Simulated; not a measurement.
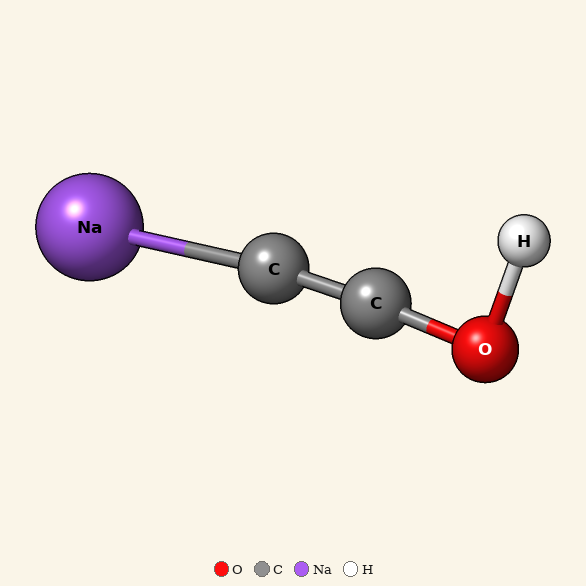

The picture shows the input geometry.

The calculation was set up as follows.

```yaml
crystal:
  periodic: [false, false, false]
  atoms:
    - {symbol: O, position_ang: [0.693708, 1.167271, 0.190455]}
    - {symbol: C, position_ang: [0.223647, 0.208836, 0.013646]}
    - {symbol: C, position_ang: [-0.154451, -0.696449, -0.166948]}
    - {symbol: Na, position_ang: [-0.672194, -2.358281, -0.536008]}
    - {symbol: H, position_ang: [-0.090710, 1.678623, 0.498855]}
basis:
  gaussian: {orbitals: def2-SVP}
hamiltonian: {xc: pbe, dispersion: d4}
relax: {f_tol: 0.03, max_steps: 250}
```

Command:

```sh
dft run in.yaml --threads 2 --pin off --events-out ev --progress --plain --max-ram 4352MiB
```

Output (its end):

```
692 factors; their error is unknown
mean field -8538.07992330 eV, -313.7686498628 hartree, gradient 9.3e-6 eV, S^2 0.000000; 1 other end points of the search recorded, 0 dependent functions left out
the calculation of the forces begins
reference -8538.07996120 eV, -313.7686512556 hartree; 16, 16 occupied and 46, 46 virtual orbitals, 692 factors
Total energy: -8538.15141922 eV, -313.7712772896 hartree
Atom 0 at     0.746131     1.478341     0.268910 Å, force     0.001641     0.003311     0.000608 eV/Å
Atom 1 at     0.239434     0.272183     0.028453 Å, force    -0.008010    -0.020432    -0.004198 eV/Å
Atom 2 at    -0.188244    -0.875902    -0.211697 Å, force     0.005985     0.012928     0.002476 eV/Å
Atom 3 at    -0.819702    -2.929539    -0.668720 Å, force     0.000150     0.000227     0.000029 eV/Å
Atom 4 at     0.022380     2.054916     0.583054 Å, force     0.000235     0.003967     0.001085 eV/Å
Dipole moment:    -0.643443    -1.116143    -0.186461 e Å
```

The calculation behind this (5 atoms in its input) took 3.2 s (wall time) on 2 threads of AMD EPYC 9R45. The host was shared with other jobs. The program was a development build.
